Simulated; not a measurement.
Run report: BH₂BrCl₂O, geometry relaxation

- system: BH₂BrCl₂O
- method: RKS PBE-D4/def2-SVP

The input holds or restrains some coordinates. It belongs to a series of runs on one base structure; here: pulled along the bonds that form and break, towards end B. Figures and captions count atoms from 1; the log counts them from 0 in places.

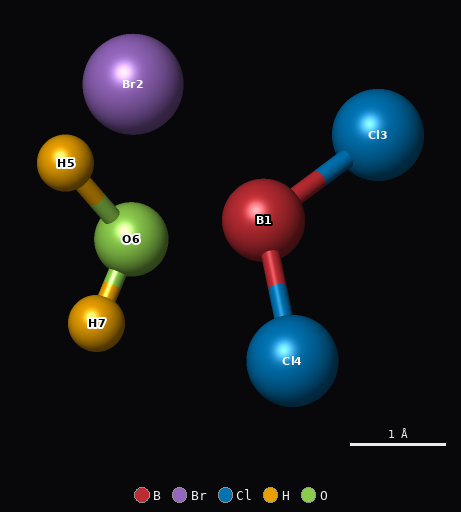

Fig. 1: The starting structure (ball-and-stick view, seen at a tilt; atoms are numbered from 1 in the order of the input). Bond lengths as drawn: B–Cl 1.72 to 1.73 Å and H–O 0.96 to 1.27 Å.

Input file:
```yaml
crystal:
  periodic: [false, false, false]
  atoms:
    - { symbol: B, position_ang: [0.0237, -0.7316, 0.1279] }
    - { symbol: Br, position_ang: [2.0782, 0.4445, -0.15] }
    - { symbol: Cl, position_ang: [-0.1473, -1.9551, -1.0618] }
    - { symbol: Cl, position_ang: [-0.3168, -0.9633, 1.8041] }
    - { symbol: H, position_ang: [0.3465, 1.3156, -0.6058] }
    - { symbol: O, position_ang: [-0.7644, 0.7297, -0.4227] }
    - { symbol: H, position_ang: [-1.22, 1.1602, 0.3083] }
basis:
  gaussian: { orbitals: def2-SVP }
hamiltonian:
  xc: pbe
  dispersion: d4
relax:
  f_tol: 0.15
  max_steps: 25
  restrain:
    - { distance: [0, 5], at: 1.5, k: 30.0 }
    - { distance: [4, 1], at: 1.51, k: 30.0 }
    - { distance: [0, 1], at: 3.34, k: 30.0 }
    - { distance: [4, 5], at: 2.27, k: 30.0 }
```

Hardware: 2 threads of Intel Xeon (Sapphire Rapids), 16 GiB of memory available, shared host.

Launch command:
```bash
dft run input.yaml --threads 2 --pin off --max-ram 3072MiB --backend cpu --events-out ev --progress --plain --runs-dir out
```

What the program printed:
```
The last accepted step is kept in [file] (removed where the run ends without a failure and the disk answers)
Engine: dft, x86_64-unknown-linux-gnu
Functional definition: PBE
  parameter kappa = 0.804
  parameter beta = 0.06672455060314922
  exchange = pbe_x(kappa = kappa, mu = beta*pi^2/3)
  correlation = pbe_c(beta = beta)
1148 factors; their error is unknown
mean field evaluation 1: about -97804.1526 eV, gradient 4.5e1 eV
mean field evaluation 2: about -97786.2388 eV, gradient 1.0e2 eV
mean field evaluation 4: about -97807.7052 eV, gradient 5.9e0 eV
mean field evaluation 8: about -97807.8004 eV, gradient 1.9e-1 eV
mean field evaluation 16: about -97807.7117 eV, gradient 6.0e-5 eV
mean field -97807.71169958 eV, -3594.3671085114 hartree, gradient 6.0e-5 eV, S^2 0.000000; 0 other end points of the search recorded, 0 dependent functions left out
the calculation of the forces begins
reference -97807.71172855 eV, -3594.3671095761 hartree; 42, 42 occupied and 64, 64 virtual orbitals, 1148 factors
relax step   1: F+E_penalty+E_count = -97807.94173765 eV  Δ(F+E_penalty+E_count) = +0.000e0 eV  max|allowed force component| = 3.063e0 eV/Å  E_restraint = 33.15140238 eV  max|allowed force component, restraints' pulls added| = 3.704e1 eV/Å  Δτ_max = 0.0000 Å  (27 SCF iters, accepted)
  distance B 0 - O 5 = 1.7492 Å
  distance H 4 - Br 1 = 1.9913 Å
  distance B 0 - Br 1 = 2.3836 Å
  distance H 4 - O 5 = 1.2692 Å
these checks for a lower state are left out or cut short: starts, cluster_reference, orbital_swaps, neighbouring_geometries, increment
1148 factors; their error is unknown
mean field -97807.42967473 eV, -3594.3567442894 hartree, gradient 2.6e-5 eV, S^2 0.000000; 0 other end points of the search recorded, 0 dependent functions left out
the calculation of the forces begins
reference -97807.42970381 eV, -3594.3567453579 hartree; 42, 42 occupied and 64, 64 virtual orbitals, 1148 factors
relax step   2: F+E_penalty+E_count = -97807.65488194 eV  Δ(F+E_penalty+E_count) = +2.869e-1 eV  max|allowed force component| = 3.518e0 eV/Å  E_restraint = 15.79717025 eV  max|allowed force component, restraints' pulls added| = 2.787e1 eV/Å  Δτ_max = 0.1949 Å  (33 SCF iters, accepted)
  distance B 0 - O 5 = 1.6533 Å
  distance H 4 - Br 1 = 1.8197 Å
  distance B 0 - Br 1 = 2.6857 Å
  distance H 4 - O 5 = 1.5589 Å
these checks for a lower state are left out or cut short: starts, cluster_reference, orbital_swaps, neighbouring_geometries, increment
1148 factors; their error is unknown
mean field evaluation 32: about -97807.9676 eV, gradient 5.7e-6 eV
mean field -97807.96763524 eV, -3594.3765139733 hartree, gradient 5.7e-6 eV, S^2 0.000000; 0 other end points of the search recorded, 0 dependent functions left out
the calculation of the forces begins
reference -97807.96766457 eV, -3594.3765150512 hartree; 42, 42 occupied and 64, 64 virtual orbitals, 1148 factors
relax step   3: F+E_penalty+E_count = -97808.18850396 eV  Δ(F+E_penalty+E_count) = -5.336e-1 eV  max|allowed force component| = 3.841e0 eV/Å  E_restraint = 5.25973404 eV  max|allowed force component, restraints' pulls added| = 1.635e1 eV/Å  Δτ_max = 0.1950 Å  (33 SCF iters, accepted)
  distance B 0 - O 5 = 1.5585 Å
  distance H 4 - Br 1 = 1.6529 Å
  distance B 0 - Br 1 = 2.9264 Å
  distance H 4 - O 5 = 1.8753 Å
these checks for a lower state are left out or cut short: starts, cluster_reference, orbital_swaps, neighbouring_geometries, increment
1148 factors; their error is unknown
mean field -97808.73388240 eV, -3594.4046730372 hartree, gradient 8.8e-5 eV, S^2 0.000000; 0 other end points of the search recorded, 0 dependent functions left out
the calculation of the forces begins
reference -97808.73391257 eV, -3594.4046741459 hartree; 42, 42 occupied and 64, 64 virtual orbitals, 1148 factors
relax step   4: F+E_penalty+E_count = -97808.94743181 eV  Δ(F+E_penalty+E_count) = -7.589e-1 eV  max|allowed force component| = 2.603e0 eV/Å  E_restraint = 0.40088915 eV  max|allowed force component, restraints' pulls added| = 3.833e0 eV/Å  Δτ_max = 0.1939 Å  (30 SCF iters, accepted)
  distance B 0 - O 5 = 1.4483 Å
  distance H 4 - Br 1 = 1.4954 Å
  distance B 0 - Br 1 = 3.2135 Å
  distance H 4 - O 5 = 2.1814 Å
these checks for a lower state are left out or cut short: starts, cluster_reference, orbital_swaps, neighbouring_geometries, increment
1148 factors; their error is unknown
mean field -97808.82593405 eV, -3594.4080558731 hartree, gradient 8.8e-5 eV, S^2 0.000000; 0 other end points of the search recorded, 0 dependent functions left out
the calculation of the forces begins
reference -97808.82596420 eV, -3594.4080569808 hartree; 42, 42 occupied and 64, 64 virtual orbitals, 1148 factors
relax step   5: F+E_penalty+E_count = -97809.02869537 eV  Δ(F+E_penalty+E_count) = -8.126e-2 eV  max|allowed force component| = 1.749e0 eV/Å  E_restraint = 0.09294122 eV  max|allowed force component, restraints' pulls added| = 8.397e-1 eV/Å  Δτ_max = 0.1927 Å  (33 SCF iters, accepted)
  distance B 0 - O 5 = 1.4261 Å
  distance H 4 - Br 1 = 1.4861 Å
  distance B 0 - Br 1 = 3.3387 Å
  distance H 4 - O 5 = 2.2828 Å
these checks for a lower state are left out or cut short: starts, cluster_reference, orbital_swaps, neighbouring_geometries, increment
1148 factors; their error is unknown
mean field -97808.75860172 eV, -3594.4055814554 hartree, gradient 1.7e-5 eV, S^2 0.000000; 0 other end points of the search recorded, 0 dependent functions left out
the calculation of the forces begins
reference -97808.75863218 eV, -3594.4055825747 hartree; 42, 42 occupied and 64, 64 virtual orbitals, 1148 factors
relax step   6: F+E_penalty+E_count = -97808.96886093 eV  Δ(F+E_penalty+E_count) = +5.983e-2 eV  max|allowed force component| = 2.037e0 eV/Å  E_restraint = 0.12306569 eV  max|allowed force component, restraints' pulls added| = 2.388e0 eV/Å  Δτ_max = 0.1940 Å  (33 SCF iters, rejected (line search))
  distance B 0 - O 5 = 1.4307 Å
  distance H 4 - Br 1 = 1.4787 Å
  distance B 0 - Br 1 = 3.3860 Å
  distance H 4 - O 5 = 2.2876 Å
these checks for a lower state are left out or cut short: starts, cluster_reference, orbital_swaps, neighbouring_geometries, increment
1148 factors; their error is unknown
mean field -97808.87497498 eV, -3594.4098580939 hartree, gradient 7.6e-6 eV, S^2 0.000000; 0 other end points of the search recorded, 0 dependent functions left out
the calculation of the forces begins
reference -97808.87500542 eV, -3594.4098592125 hartree; 42, 42 occupied and 64, 64 virtual orbitals, 1148 factors
relax step   7: F+E_penalty+E_count = -97809.08114288 eV  Δ(F+E_penalty+E_count) = -5.245e-2 eV  max|allowed force component| = 1.667e0 eV/Å  E_restraint = 0.08931934 eV  max|allowed force component, restraints' pulls added| = 1.900e-1 eV/Å  Δτ_max = 0.0944 Å  (29 SCF iters, accepted)
  distance B 0 - O 5 = 1.4293 Å
  distance H 4 - Br 1 = 1.4803 Å
  distance B 0 - Br 1 = 3.3486 Å
  distance H 4 - O 5 = 2.2679 Å
these checks for a lower state are left out or cut short: starts, cluster_reference, orbital_swaps, neighbouring_geometries, increment
1148 factors; their error is unknown
mean field evaluation 64: about -97808.8754 eV, gradient 9.9e-5 eV
mean field -97808.87535843 eV, -3594.4098721854 hartree, gradient 1.5e-5 eV, S^2 0.000000; 0 other end points of the search recorded, 0 dependent functions left out
the calculation of the forces begins
reference -97808.87538871 eV, -3594.4098732982 hartree; 42, 42 occupied and 64, 64 virtual orbitals, 1148 factors
relax step   8: F+E_penalty+E_count = -97809.08209685 eV  Δ(F+E_penalty+E_count) = -9.540e-4 eV  max|allowed force component| = 1.770e0 eV/Å  E_restraint = 0.08670435 eV  max|allowed force component, restraints' pulls added| = 1.262e-1 eV/Å  Δτ_max = 0.0999 Å  (28 SCF iters, accepted)
```

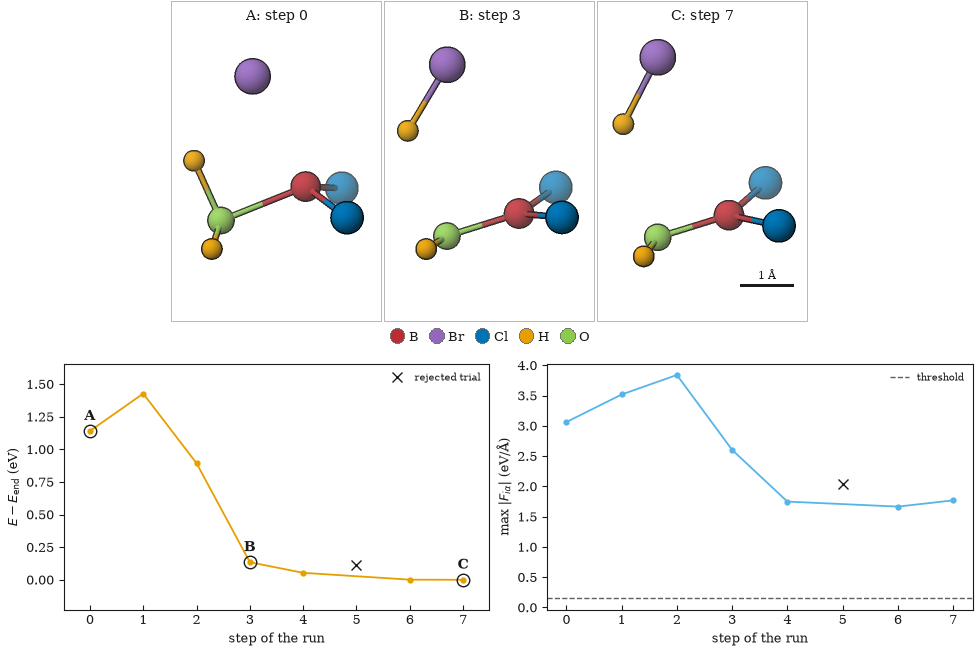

Fig. 2: Frames of the restrained relaxation (ball-and-stick view, seen at a tilt) above the curves, on which the letters mark them (the first geometry is step 0 here and step 1 in the log).

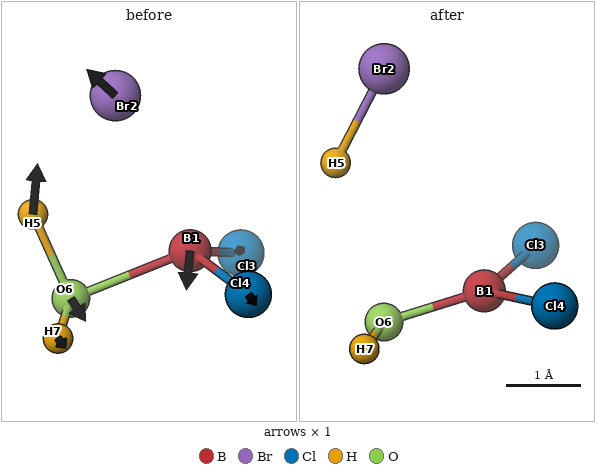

Fig. 3: Before (left) and after (right) the restrained relaxation, at one scale (ball-and-stick view, seen at a tilt). The black arrows give the displacements, at true length. The energy falls by 1.140 eV in 7 geometry steps. Largest force component: 3.1 eV/Å at the start, 1.8 eV/Å at the end. The line search rejected the trial step at point 5 (counted from 0) and went back. H5 moves most after the best rigid fit: 0.71 Å. Largest moves by element: H 0.71 Å, B 0.55 Å, Br 0.54 Å, O 0.38 Å, Cl 0.19 Å. Among the contacts that change: H5–O6 1.269 → 2.268 Å, Br2–H5 1.991 → 1.480 Å, B1–O6 1.749 → 1.430 Å, B1–Cl4 1.726 → 1.766 Å. New bonds form: Br2–H5 (1.99 → 1.48 Å). Among the angles that change: Cl4–B1–O6 109.2° → 120.6°, Cl3–B1–O6 109.4° → 117.5°, Cl3–B1–Cl4 123.9° → 121.8°. (Atoms are counted from 1 in the order of the input.)

```
  distance B 0 - O 5 = 1.4303 Å
  distance H 4 - Br 1 = 1.4800 Å
  distance B 0 - Br 1 = 3.3434 Å
  distance H 4 - O 5 = 2.2679 Å
1148 factors; their error is unknown
mean field -97808.87535843 eV, -3594.4098721854 hartree, gradient 1.5e-5 eV, S^2 0.000000; 1 other end points of the search recorded, 0 dependent functions left out
the calculation of the forces begins
reference -97808.87538871 eV, -3594.4098732982 hartree; 42, 42 occupied and 64, 64 virtual orbitals, 1148 factors
Total energy: -97809.08212713 eV, -3594.4174707948 hartree
Atom 0 at    -0.520016    -0.719741     0.150832 Å, force    -1.018950     1.759152    -0.554097 eV/Å
Atom 1 at     2.395374     0.835278    -0.360107 Å, force    -0.680122     0.360442    -0.215967 eV/Å
Atom 2 at    -0.012315    -1.885710    -1.040580 Å, force     0.011641    -0.100184    -0.082871 eV/Å
Atom 3 at    -0.468893    -1.074131     1.880597 Å, force     0.017852     0.041114    -0.056197 eV/Å
Atom 4 at     1.030307     1.266690    -0.735319 Å, force     0.740900    -0.289018     0.211917 eV/Å
Atom 5 at    -1.068718     0.512947    -0.323591 Å, force     0.951187    -1.769505     0.624258 eV/Å
Atom 6 at    -1.355839     1.064668     0.428168 Å, force    -0.022507    -0.002001     0.072956 eV/Å
Dipole moment:    -0.293783     0.256266     0.170799 e Å
```

Trajectory as extended XYZ (Å, eV, eV/Å), 8 frames, from step=1 to step=8:
```
7
Properties=species:S:1:pos:R:3:forces:R:3 step=1 energy=-97807.94174
B     0.0237   -0.7316    0.1279    0.3154   2.7891  -0.8178
Br    2.0782    0.4445   -0.1500   -1.0988  -0.1371  -0.0853
Cl   -0.1473   -1.9551   -1.0618   -0.0549  -0.7296  -0.6765
Cl   -0.3168   -0.9633    1.8041   -0.1725  -0.2106   1.0372
H     0.3465    1.3156   -0.6058   -1.7959  -1.7648   0.7931
O    -0.7644    0.7297   -0.4227    3.0630  -0.3291  -1.0722
H    -1.2200    1.1602    0.3083   -0.2563   0.3821   0.8215
7
Properties=species:S:1:pos:R:3:forces:R:3 step=2 energy=-97807.65488
B    -0.1484   -0.7621    0.1293   -1.3160   3.5184  -0.9887
Br    2.1537    0.5822   -0.1958   -1.7047   0.7672  -0.4428
Cl   -0.1509   -1.9725   -1.0740    0.1699  -0.6565  -0.5314
Cl   -0.3224   -0.9699    1.8247    0.0739  -0.3485   0.9631
H     0.5412    1.3221   -0.6000    0.6516  -1.7007   0.6533
O    -0.8462    0.6392   -0.4027    2.2530  -1.5826  -0.2999
H    -1.2270    1.1609    0.3185   -0.1276   0.0028   0.6464
7
Properties=species:S:1:pos:R:3:forces:R:3 step=3 energy=-97808.18850
B    -0.3022   -0.7785    0.1296   -2.2557   3.8407  -1.1729
Br    2.2063    0.6847   -0.2311   -1.8402   1.1646  -0.5731
Cl   -0.1458   -1.9776   -1.0782    0.2801  -0.6098  -0.4152
Cl   -0.3181   -0.9737    1.8348    0.2342  -0.4224   0.9654
H     0.7350    1.3430   -0.5968    1.9115  -1.3512   0.5329
O    -0.9481    0.5440   -0.3831    1.5968  -2.2274   0.3949
H    -1.2272    1.1580    0.3248    0.0734  -0.3945   0.2679
7
Properties=species:S:1:pos:R:3:forces:R:3 step=4 energy=-97808.94743
B    -0.4960   -0.7856    0.1287   -1.1537   2.6034  -0.8755
Br    2.2738    0.7946   -0.2687   -0.7712   0.5856  -0.2544
Cl   -0.1332   -1.9827   -1.0829   -0.0039  -0.1889   0.0846
Cl   -0.3040   -0.9820    1.8545    0.0691  -0.2992   0.2756
H     0.9265    1.3584   -0.5898    0.9968  -0.5503   0.1751
O    -1.0482    0.4588   -0.3656    0.8458  -1.6002   0.5930
H    -1.2190    1.1385    0.3237    0.0170  -0.5503   0.0016
7
Properties=species:S:1:pos:R:3:forces:R:3 step=5 energy=-97809.02870
B    -0.4588   -0.7215    0.1244   -1.7493   1.5571  -0.0475
Br    2.4299    0.8898   -0.3296   -0.8684   0.3232  -0.2030
Cl   -0.1794   -1.9731   -1.0443    0.3386  -0.1901  -0.2217
Cl   -0.3930   -1.0475    1.8755    0.2001   0.1448  -0.3232
H     1.0396    1.3135   -0.6397    0.8554  -0.3137   0.1739
O    -1.0651    0.4762   -0.3570    1.0095  -1.1934   0.7775
H    -1.3733    1.0627    0.3706    0.2141  -0.3280  -0.1560
7
Properties=species:S:1:pos:R:3:forces:R:3 step=6 energy=-97808.96886 accepted=F
B    -0.6188   -0.7352    0.1418    0.4638   1.5471  -1.3730
Br    2.3830    0.7678   -0.3000   -0.6199   0.4391  -0.2249
Cl    0.0005   -1.9100   -1.0802   -0.7232   0.6218   0.7068
Cl   -0.2867   -0.9889    1.8529   -0.3657  -0.1048  -0.0208
H     1.0385    1.2627   -0.6659    0.7434  -0.3434   0.1999
O    -1.1014    0.5211   -0.3438    0.4053  -2.0374   0.7622
H    -1.4153    1.0826    0.3953    0.0962  -0.1224  -0.0502
7
Properties=species:S:1:pos:R:3:forces:R:3 step=7 energy=-97809.08114
B    -0.5243   -0.7331    0.1399   -0.8624   1.6233  -0.7714
Br    2.3947    0.8400   -0.3269   -0.7006   0.3662  -0.2033
Cl   -0.0900   -1.9459   -1.0584   -0.0635   0.1706   0.1900
Cl   -0.3792   -1.0373    1.8720   -0.0205   0.0022  -0.0722
H     1.0305    1.3043   -0.6655    0.7551  -0.3292   0.1797
O    -1.0648    0.4975   -0.3461    0.7956  -1.6667   0.6920
H    -1.3670    1.0745    0.3852    0.0962  -0.1664  -0.0148
7
Properties=species:S:1:pos:R:3:forces:R:3 step=8 energy=-97809.08210
B    -0.5200   -0.7197    0.1508   -1.0190   1.7592  -0.5541
Br    2.3954    0.8353   -0.3601   -0.6801   0.3604  -0.2160
Cl   -0.0123   -1.8857   -1.0406    0.0116  -0.1002  -0.0829
Cl   -0.4689   -1.0741    1.8806    0.0179   0.0411  -0.0562
H     1.0303    1.2667   -0.7353    0.7409  -0.2890   0.2119
O    -1.0687    0.5129   -0.3236    0.9512  -1.7695   0.6243
H    -1.3558    1.0647    0.4282   -0.0225  -0.0020   0.0730
```

Summary:

```csv
quantity,value
outcome,converged under the restraints of the input
total energy,−97809.0821 eV
mean-field energy,−97808.8754 eV
"largest force (length of the vector) at the end, held atoms and coordinates included",2.107 eV/Å
wall time,13 s (CPU time 25 s)
peak memory,0.17 GiB
```
